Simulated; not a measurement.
**W(100) + 4 layers Nb(100) / 4.0 Å vacuum / W(100) under bias**

Aim: the current through W(100) + 4 layers Nb(100) / 4.0 Å vacuum / W(100) against voltage, with the density solved under bias.

Calculated with an electronic-structure code; plane-wave DFT, PBE, PAW files; density and current solved under bias between two reservoirs (Landauer), atoms on ideal sites; PAW set soft_1.

**1. The structure**

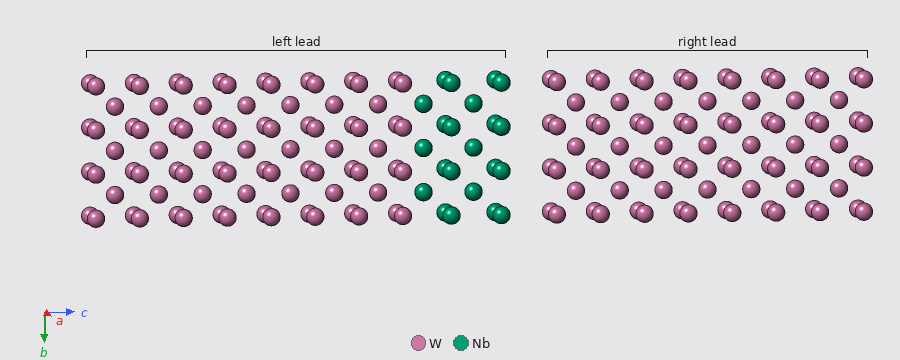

The starting structure, seen from the side, with the c axis across the page (tungsten pink, niobium teal). 1×3×1 cells are drawn. Some periodic images of atoms are drawn too.

The cell holds 34 atoms: 30 W and 4 Nb. Its edges and angles: a = 3.165 Å, b = 3.165 Å, c = 69.413 Å, α = 90.0°, β = 90.0°, γ = 90.0°. It derives from W and Nb. Regions: left lead, 19 atoms (15 W and 4 Nb); right lead, 15 atoms (15 W). Vacuum lies along c.

**2. Current against voltage**

The density is solved on a 6×6 mesh with one point along the slab's normal, since vacuum closes the cell; the transmission takes a finer 14×14 mesh, because tunnelling weighs small parts of the zone. The current is taken at 300 K, and the energy step of 0.036 eV resolves that Fermi function; the density is filled with the wider smearing of 0.1 eV, which the coarser mesh needs. The outer part of each lead acts as a reservoir. Both signs of the bias are run because the two electrodes differ.

input.yaml reads:

```yaml
crystal:
  lattice:
    - [3.1648, 0.0, 0.0]
    - [0.0, 3.1648, 0.0]
    - [0.0, 0.0, 69.4133843729]
  atoms:
    - { symbol: W, position: [0.0, 0.0, 0.1008451045] }
    - { symbol: W, position: [0.5, 0.5, 0.1236418607] }
    - { symbol: W, position: [0.0, 0.0, 0.1464386169] }
    - { symbol: W, position: [0.5, 0.5, 0.1692353731] }
    - { symbol: W, position: [0.0, 0.0, 0.1920321293] }
    - { symbol: W, position: [0.5, 0.5, 0.2148288854] }
    - { symbol: W, position: [0.0, 0.0, 0.2376256416] }
    - { symbol: W, position: [0.5, 0.5, 0.2604223978] }
    - { symbol: W, position: [0.0, 0.0, 0.283219154] }
    - { symbol: W, position: [0.5, 0.5, 0.3060159102] }
    - { symbol: W, position: [0.0, 0.0, 0.3288126664] }
    - { symbol: W, position: [0.5, 0.5, 0.3516094226] }
    - { symbol: W, position: [0.0, 0.0, 0.3744061788] }
    - { symbol: W, position: [0.5, 0.5, 0.397202935] }
    - { symbol: W, position: [0.0, 0.0, 0.4199996912] }
    - { symbol: Nb, position: [0.5, 0.5, 0.4443947072] }
    - { symbol: Nb, position: [0.0, 0.0, 0.4703879831] }
    - { symbol: Nb, position: [0.5, 0.5, 0.496381259] }
    - { symbol: Nb, position: [0.0, 0.0, 0.5223745348] }
    - { symbol: W, position: [0.0, 0.0, 0.5800003088] }
    - { symbol: W, position: [0.5, 0.5, 0.602797065] }
    - { symbol: W, position: [0.0, 0.0, 0.6255938212] }
    - { symbol: W, position: [0.5, 0.5, 0.6483905774] }
    - { symbol: W, position: [0.0, 0.0, 0.6711873336] }
    - { symbol: W, position: [0.5, 0.5, 0.6939840898] }
    - { symbol: W, position: [0.0, 0.0, 0.716780846] }
    - { symbol: W, position: [0.5, 0.5, 0.7395776022] }
    - { symbol: W, position: [0.0, 0.0, 0.7623743584] }
    - { symbol: W, position: [0.5, 0.5, 0.7851711146] }
    - { symbol: W, position: [0.0, 0.0, 0.8079678707] }
    - { symbol: W, position: [0.5, 0.5, 0.8307646269] }
    - { symbol: W, position: [0.0, 0.0, 0.8535613831] }
    - { symbol: W, position: [0.5, 0.5, 0.8763581393] }
    - { symbol: W, position: [0.0, 0.0, 0.8991548955] }
kpoints:
  mp_grid: { grid: [6, 6, 1] }
hamiltonian:
  xc: pbe
  pseudopotentials: { kind: paw, paw: { folder: soft_1 } }
scf:
  occupations: { method: fermi_dirac, width: 0.1 }
  max_iter: 80
output:
  current_voltage:
    leads: [[6, 8], [25, 27]]
    bias: [0.5, -0.5, 1.0, -1.0]
    kmesh: [14, 14]
    de: 0.036
    electrode_ends: [18, 19]
  write_potential: true
  write_density: true
  volumetric_format: npy
  elf: true
```

Launch:

```
$ dft run input.yaml --threads 4 --pin off --max-ram 15360MiB --backend cpu --events-out ev --progress --plain --runs-dir out
```

Numbers of over 12 decimals in the logs are rounded to 6 here.

The program printed:

```text
Engine: dft, aarch64-unknown-linux-gnu
Pseudopotentials: kind: paw
Pseudopotential: W, paw, valence charge 14, recommended cutoff 420 eV (normal), soft_1/W.paw
Pseudopotential: Nb, paw, valence charge 13, recommended cutoff 420 eV (normal), soft_1/Nb.paw
Functional definition: PBE
  parameter kappa = 0.804
  parameter beta = 0.066725
  exchange = pbe_x(kappa = kappa, mu = beta*pi^2/3)
  correlation = pbe_c(beta = beta)
Crystal: 34 atoms, lattice volume = 695.242 Å³
Basis set: ecut = 420 eV, 13655 PW (Γ)
Bands: 284, of which v1, the nominal top of the filled ones, is band 236 counted from 1 (235 counted from 0)
Symmetry: 8 space group operations
Space group: P4mm (ITA 99), of the structure as read, at distance tolerance 8.9e-5 Å
k-points: 10 of 36
Non-local potential: W, projectors of the file, l = 0: 3, l = 1: 2, l = 2: 2, l = 3: 1
Non-local potential: Nb, projectors of the file, l = 0: 3, l = 1: 2, l = 2: 2, l = 3: 1
PAW form: soft (Blöchl's): semilocal exchange-correlation on the pseudo side does not see the compensation charge
PAW one-centre angular grid: W, 590 points (default); XC on 64 Gauss nodes
PAW one-centre angular grid: Nb, 590 points (default); XC on 64 Gauss nodes
Initial density: superposition of atomic densities (neutral atoms: chi_scale 0, normalization atom)
Initial wavefunctions: pseudopotential atomic-orbital guess
Functional: x = pbe(κ = 0.804, μ = 0.219515), c = pbe(β = 0.066725)
SCF iter   1: F=—  HF=-329793.481055 eV  |F-HF|=—  |Δ(HF+E_count)|=         —  Δρ=6.75e-2  dr2=5.29e2  ethr=3.10e-3  ⟨swp⟩=8.3  Hψ=12808  notcnv=0
preconditioner: auto → LDOS  [metal: Δε(μ)=0.018 eV  Ē_g=5.167 eV  σ=0.100 eV  W_gap=0.04  n_scr=196 (ndim 8)  ℏωp=19.9 eV  f_vac=0.163  D(μ)=25.07/eV (n_scr^D=196)  β→1.0]
SCF iter   2: F=—  HF=-329785.015452 eV  |F-HF|=—  |Δ(HF+E_count)|=    8.47e0  Δρ=4.88e-2  dr2=3.22e2  ethr=3.10e-3  ⟨swp⟩=6.9  Hψ=9555  notcnv=0  defer=23
SCF iter   3: F=—  HF=-329778.471706 eV  |F-HF|=—  |Δ(HF+E_count)|=    6.54e0  Δρ=1.18e-2  dr2=9.86e0  ethr=3.10e-3  ⟨swp⟩=4.4  Hψ=6792  notcnv=0  defer=38
SCF iter   4: F=—  HF=-329778.130598 eV  |F-HF|=—  |Δ(HF+E_count)|=   3.41e-1  Δρ=3.06e-3  dr2=4.71e-1  ethr=2.09e-3  ⟨swp⟩=3.4  Hψ=4333  notcnv=0  defer=27
SCF iter   5: F=—  HF=-329778.101581 eV  |F-HF|=—  |Δ(HF+E_count)|=   2.90e-2  Δρ=1.38e-3  dr2=8.54e-2  ethr=9.98e-5  ⟨swp⟩=2.7  Hψ=4052  notcnv=0  defer=9
SCF iter   6: F=—  HF=-329778.098677 eV  |F-HF|=—  |Δ(HF+E_count)|=   2.90e-3  Δρ=5.11e-4  dr2=1.17e-2  ethr=1.81e-5  ⟨swp⟩=2.4  Hψ=3862  notcnv=0  defer=9
SCF iter   7: F=—  HF=-329778.098416 eV  |F-HF|=—  |Δ(HF+E_count)|=   2.61e-4  Δρ=2.38e-4  dr2=1.57e-3  ethr=2.47e-6  ⟨swp⟩=2.8  Hψ=4216  notcnv=0  defer=9
SCF iter   8: F=—  HF=-329778.098438 eV  |F-HF|=—  |Δ(HF+E_count)|=   2.21e-5  Δρ=6.58e-5  dr2=1.70e-4  ethr=3.33e-7  ⟨swp⟩=2.9  Hψ=4260  notcnv=0  defer=9
SCF iter   9: F=—  HF=-329778.098442 eV  |F-HF|=—  |Δ(HF+E_count)|=   4.13e-6  Δρ=2.70e-5  dr2=2.38e-5  ethr=3.60e-8  ⟨swp⟩=2.3  Hψ=4108  notcnv=0  defer=9
SCF iter  10: F=—  HF=-329778.098959 eV  |F-HF|=—  |Δ(HF+E_count)|=   5.17e-4  Δρ=1.12e-5  dr2=2.60e-6  ethr=5.05e-9  ⟨swp⟩=2.7  Hψ=4056  notcnv=0  defer=9
SCF iter  11: F=—  HF=-329778.098959 eV  |F-HF|=—  |Δ(HF+E_count)|=   4.55e-8  Δρ=4.55e-6  dr2=3.79e-7  ethr=5.50e-10  ⟨swp⟩=3.1  Hψ=4697  notcnv=0  defer=9
SCF iter  12: F=—  HF=-329778.098959 eV  |F-HF|=—  |Δ(HF+E_count)|=   8.10e-8  Δρ=2.07e-6  dr2=1.12e-7  ethr=2.12e-11  ⟨swp⟩=10.5  Hψ=8831  notcnv=0
SCF iter  13: F=-329778.098959 eV  HF=-329778.098959 eV  |F-HF|=2.03e-8  |Δ(HF+E_count)|=   2.50e-9  Δρ=7.92e-7  dr2=2.57e-8  ethr=2.12e-11  ⟨swp⟩=2.4  Hψ=4877  notcnv=0
SCF 1 converged in 13 iterations: F = -329778.098959 eV  dr2 = 2.57e-8
[...]
bias +0 V, iteration  1: dr2 3.25e-2 eV, mean Fermi level 16.3556 eV
bias +0 V, iteration  2: dr2 2.31e-3 eV, mean Fermi level 16.3570 eV
bias +0 V, iteration  3: dr2 4.55e-4 eV, mean Fermi level 16.3569 eV
bias +0 V, iteration  4: dr2 2.81e-5 eV, mean Fermi level 16.3571 eV
bias +0 V, iteration  5: dr2 2.26e-6 eV, mean Fermi level 16.3573 eV
bias +0 V, iteration  6: dr2 3.62e-7 eV, mean Fermi level 16.3574 eV
bias +0 V, iteration  7: dr2 8.35e-8 eV, mean Fermi level 16.3575 eV
bias +0.5 V, iteration  1: dr2 3.71e2 eV, mean Fermi level 16.3292 eV
bias +0.5 V, iteration  2: dr2 2.36e1 eV, mean Fermi level 16.3315 eV
bias +0.5 V, iteration  3: dr2 3.38e0 eV, mean Fermi level 16.3411 eV
bias +0.5 V, iteration  4: dr2 1.38e-1 eV, mean Fermi level 16.3410 eV
bias +0.5 V, iteration  5: dr2 7.27e-3 eV, mean Fermi level 16.3411 eV
bias +0.5 V, iteration  6: dr2 2.97e-4 eV, mean Fermi level 16.3410 eV
bias +0.5 V, iteration  7: dr2 9.01e-5 eV, mean Fermi level 16.3410 eV
[...]
bias -1 V, iteration 10: dr2 1.14e-3 eV, mean Fermi level 16.3939 eV
bias -1 V, iteration 11: dr2 4.14e-5 eV, mean Fermi level 16.3939 eV
bias -1 V, iteration 12: dr2 1.06e-6 eV, mean Fermi level 16.3939 eV
bias -1 V, iteration 13: dr2 1.57e-7 eV, mean Fermi level 16.3939 eV
bias -1 V, iteration 14: dr2 9.91e-9 eV, mean Fermi level 16.3939 eV
transmission: 154 of 1512 steps passed
transmission: 306 of 1512 steps passed
[...]
transmission: 1548 of 1548 steps passed
WARN: The output density's exchange-correlation potential varies sharply where the density is thin. Do not read a vacuum level from v_tot or v_xc, or from such a field of the output density. On a cell that repeats whose density bears no net charge and no dipole along the vacuum's axis use v_es (v_loc + v_h of the components); under efield.dipole_correction with no amplitude use v_es + v_field, which holds any externa [...]
SCF converged after 13 iterations
Free energy (F): -329778.098959 eV
Harris-Foulkes:  -329778.098959 eV  (|F-HF|=2.03e-8)
Internal energy: -329777.338069 eV  (E = F + TS)
E sigma→0 (E₀):  -329777.718514 eV
Entropy (-TS):   -0.760890 eV (-22.379 meV/atom)
Fermi energy:    16.357621 eV
--- Per-component energies (eV) ---
  E_band       = -5394.765494
  E_kinetic    = 14124.026233
  E_local      = -605565.683896  (includes V_loc(G=0)·N_el)
  E_nonlocal   = -380.007498
  E_hartree    = 299748.817910
  E_xc         = -8681.175882
  E_vxc        = -7725.793702  (∫ρ·V_xc dr)
  E_paw        = -269663.609239  (= ΣΔE_a)
  E_vpaw       = -5344.910596  (= ΣTr[D̂ρ^β])
  E_aug_tail   = 0.004591  (compensation charges beyond the density's cutoff)
  E_ewald      = 240640.289713
  E_smearing   = -0.760890  (= −TS)
  E_closure    = 0.000000  (closes the sum)
  Σ components = -329778.098959   (vs F -329778.098959, Δ=0.00e0)
--- Band table (eV; the first three rows and the last of 10) ---
  k-point 0: bands = [... 232 lower, 16.0566, 16.0650, 16.0677, 16.0990, 16.0990, 16.2587, 16.2704, 16.3059, ... 44 higher]
  k-point 1: bands = [... 232 lower, 16.4531, 16.4668, 16.4811, 16.4824, 16.4841, 16.5576, 16.5886, 16.6198, ... 44 higher]
  k-point 2: bands = [... 232 lower, 16.0421, 16.0745, 16.1623, 16.2525, 16.3590, 16.3869, 16.5078, 16.5255, ... 44 higher]
  k-point 9: bands = [... 232 lower, 17.5814, 17.5814, 17.7663, 18.2617, 18.2656, 18.4573, 18.4573, 18.4985, ... 44 higher]
--- Current–voltage curve ---
  leads      : [6, 8] from 7.00 to 29.15 and [25, 27] from 40.26 to 62.41 Å, reservoirs outside 21.10 and 48.32
  electrodes : end at 36.26 and 40.26 Å
  density    : 427 bands, filled at a thermal energy of 1.000e-1 eV; current at 300 K
  bias (V)   current (A)   every other point   every other energy   edges, levels   drop (V)   electrons moved   misfit (meV)   iterations
        +0      0.0000e0            0.0000e0             0.0000e0        0.0000e0     +0.000            0.00e0           71.0   7
      +0.5     5.4299e-6           4.5956e-6            5.4835e-6       4.0916e-7     +0.444           5.49e-3           76.1   12
      -0.5    -5.2153e-6          -4.9457e-6           -5.1967e-6       1.0665e-8     -0.438          -3.41e-3           79.7   9
        +1     9.5490e-6           7.2818e-6            9.5608e-6       1.5173e-7     +0.892           7.61e-3           79.5   10
        -1    -1.0915e-5          -1.0826e-5           -1.0850e-5       2.7370e-8     -0.877          -3.41e-3           80.4   14
  At 0 V the conductance is 1.0237e-5 S, 1.0221e14 S/m².
```

The job ended after 47 min (4 threads of Arm Neoverse V1, shared host; peak memory 7.1 GiB; 2.9 h of CPU time).

Numbers from this step:

- free energy: -329778.0990 eV
- energy at zero smearing: -329777.7185 eV
- Fermi energy: 16.36 eV
- conductance at 0 V: 1.02e14 S/m²
- conductance at 0 V per cell: 0.1321 G₀
- current at 0.5 V: 5.43e-6 A
- voltage drop at 0.5 V: 0.4436 V
- current at -0.5 V: -5.22e-6 A
- voltage drop at -0.5 V: -0.4384 V
- current at 1 V: 9.55e-6 A
- voltage drop at 1 V: 0.8918 V
- current at -1 V: -1.09e-5 A
- voltage drop at -1 V: -0.8769 V
- cell area: 10.02 Å²
- I/V at the lowest positive bias, per cell: 0.1402 G₀

Cell area 10.016 Å². Table of current through one cell, I by bias:

```
bias (V)  current through one cell, I (μA)
  -1.000                             -10.9
  -0.500                             -5.22
   0.000                                 0
   0.500                              5.43
   1.000                              9.55
```

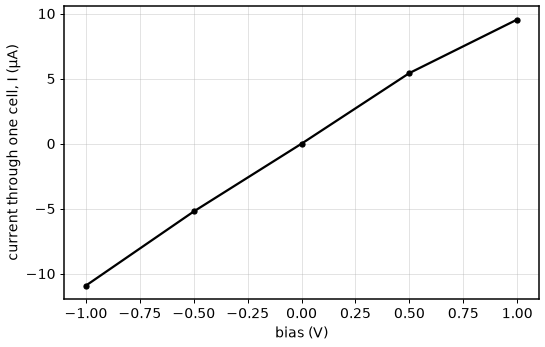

Current through one cell, I against bias.

Curves for up to five of the biases; the window between the two Fermi levels is ±V/2. Transmission per spin, zone mean against energy, zero at the mean Fermi level; read off at these points:

```
energy (eV)    0 V  0.5 V  -0.5 V     1 V    -1 V
      -0.70      -      -       -  0.0408   0.139
      -0.60      -      -       -  0.0445   0.110
      -0.50      -  0.144  0.0690  0.0824  0.0908
      -0.40      -  0.170  0.0989   0.127  0.0993
      -0.36      -  0.202   0.131   0.171  0.0939
      -0.30      -  0.156   0.141   0.134   0.118
      -0.22  0.167  0.105   0.116   0.129   0.113
      -0.20  0.165  0.115   0.109   0.122   0.109
      -0.10  0.138  0.165   0.112  0.0944   0.174
       0.00  0.126  0.121   0.154  0.0723   0.159
       0.10  0.152  0.138   0.142   0.104   0.137
       0.18  0.221  0.156   0.141   0.119   0.152
       0.20  0.192  0.150   0.152   0.126   0.183
       0.25  0.175  0.145   0.163   0.146   0.210
       0.30      -  0.170   0.147   0.162   0.189
       0.32      -  0.187   0.140   0.161   0.180
       0.40      -  0.144   0.136   0.142   0.161
       0.43      -  0.117   0.134   0.176   0.158
       0.50      -  0.126   0.194   0.151   0.148
       0.54      -  0.136   0.155   0.182   0.137
       0.60      -      -       -   0.148   0.133
       0.70      -      -       -   0.121   0.167
```

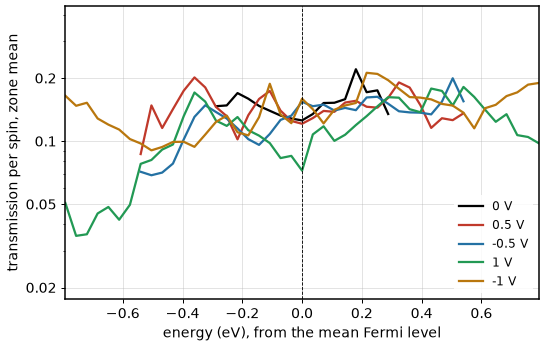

Transmission per spin, zone mean against energy.

Open channels of the leads at 0 V, zone mean against energy, zero at the Fermi level:

```
energy (eV)  channels left  channels right
     -0.288           1.23            1.23
     -0.252           1.21            1.23
     -0.216           1.21            1.21
     -0.180           1.21            1.21
     -0.144           1.23            1.23
     -0.108           1.23            1.23
     -0.072           1.19            1.19
     -0.036           1.17            1.21
      0.000           1.23            1.23
      0.036           1.23            1.28
      0.072           1.28            1.23
      0.108           1.26            1.28
      0.144           1.48            1.52
      0.180           1.68            1.64
      0.216           1.56            1.56
      0.252           1.64            1.60
      0.288           1.48            1.64
```

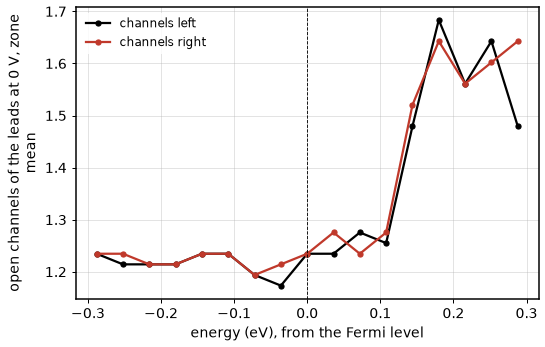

Open channels of the leads at 0 V, zone mean against energy.

Hartree potential energy less that at 0 V, planar mean against z:

```
z (Å)  0.5 V (eV)  -0.5 V (eV)  1 V (eV)  -1 V (eV)
   10       0.233       -0.230     0.460     -0.463
   20       0.214       -0.204     0.427     -0.410
   30       0.171       -0.187     0.347     -0.389
   40      -0.204        0.149    -0.407      0.303
   50      -0.235        0.246    -0.472      0.492
   60      -0.267        0.271    -0.539      0.537
```

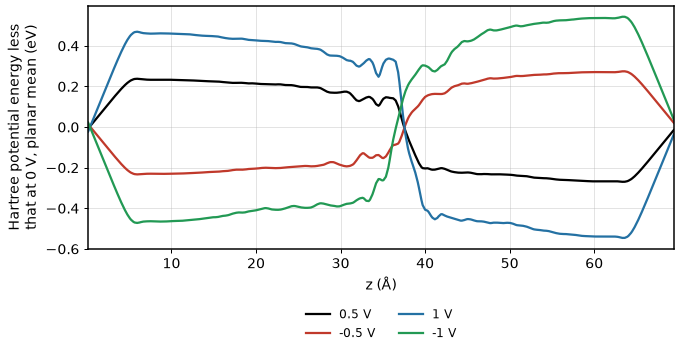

Hartree potential energy less that at 0 V, planar mean, plotted against z.

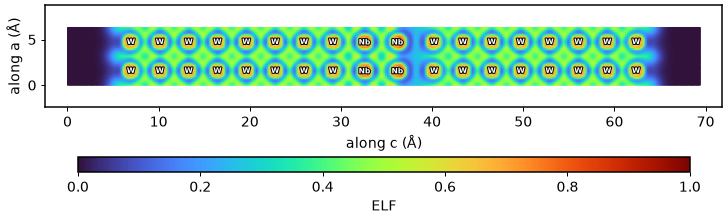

ELF in the ca plane at fractional y = 0.000, with atoms of W and Nb within 0.2 Å of it. It is the smooth field of the valence electrons, not physical close to the nuclei. The map starts off the cell's origin, so that atoms lie inside it.

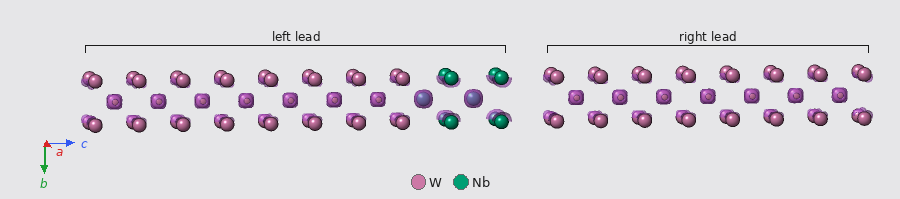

Surface of ELF = 0.69.

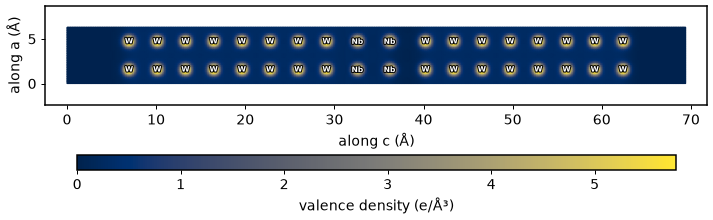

Valence density in the ca plane at fractional y = 0.000, with atoms of W and Nb within 0.2 Å of it. It is the smooth field of the valence electrons, not physical close to the nuclei. The map starts off the cell's origin, so that atoms lie inside it.

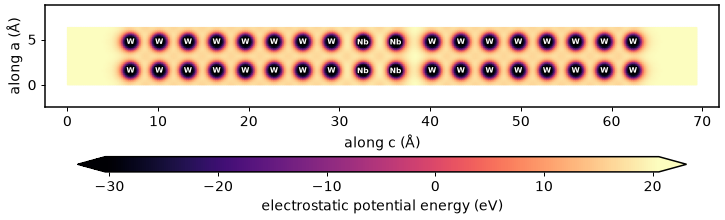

Electrostatic potential energy in the ca plane at fractional y = 0.000, with atoms of W and Nb within 0.2 Å of it. With pseudopotentials it is smooth inside the atoms' cores, unlike the true potential. The map starts off the cell's origin, so that atoms lie inside it.

The biased cycles converged, and the potential of a lead differs from one period to the next by at most 80 meV, more than the few hundredths of an eV wanted.

By hand: at 1 V the transmission averages 0.124 per spin between −V/2 and V/2, so I ≈ G0 T V = 7.748×10⁻⁵ S × 0.124 × 1 V = 9.6e-6 A, against 9.5e-6 A from the program's sum.

**3. Slope of the curve**

This step: plane-wave DFT, PBE, PAW files; density and current solved under bias between two reservoirs (Landauer), differences of the sweep; PAW set soft_1.

The dI/dV by differences by bias:

```
bias (V)  dI/dV by differences (G0 a cell)
  -0.750                             0.147
  -0.250                             0.135
   0.250                             0.140
   0.750                             0.106
```

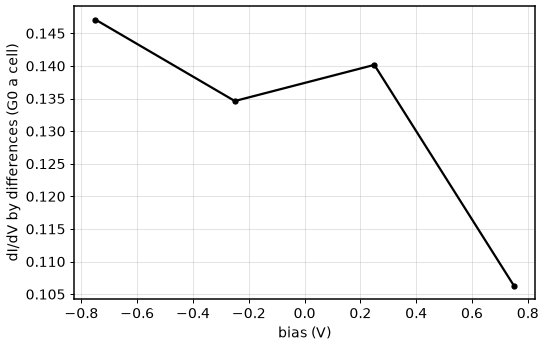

dI/dV by differences, plotted against bias.

Rectification, by row:

```
|V| (V)  I(+V) / |I(-V)|
    0.5            1.041
      1           0.8749
```

**4. What came out**

```
conductance at 0 V        : 1.0e14 S/m²
current density at -1 V   : -1.09e14 A/m²
current density at -0.5 V : -5.21e13 A/m²
current density at 0.5 V  : 5.42e13 A/m²
current density at 1 V    : 9.53e13 A/m²
voltage drop at 1 V       : 0.892 V
```

In words: The junction passes 9.5e13 A/m² at 1 V and has a conductance of 1.0e14 S/m² at 0 V. With 0.13 G0 per surface cell the junction lies between tunnelling and contact. 89.2 % of the bias falls between the cuts in the two leads at 1 V, the rest at the reservoirs. From 0.5 to 1 V in size, I/V changes by a factor of 0.88 on the positive branch (near linear) and 1.0 on the negative one (near linear). At ±1 V the current is 1.1 times larger when the upper lead has the higher Fermi level, and the half mesh gives the same sense (1.5). The leads' potential fails to repeat by up to 80 meV, more than the few hundredths of an eV wanted. On every other k-point the current differs by up to 24 % (at 1 V), so the mesh isn't converged. Spin-orbit coupling is left out, which matters for W. Nb(100) is compressed by 4.3 % in plane to fit W(100), at its own atomic volume.

[Logs are printed without paths, hosts, clocks, repeated set-up lines and the standing remarks that a program may print on its own settings, such as how far it seeks lower states.]

[Hosts, paths, dates, database ids (printed as entryN), source tags and the programs' standing remarks are cut or masked in the printed files.]
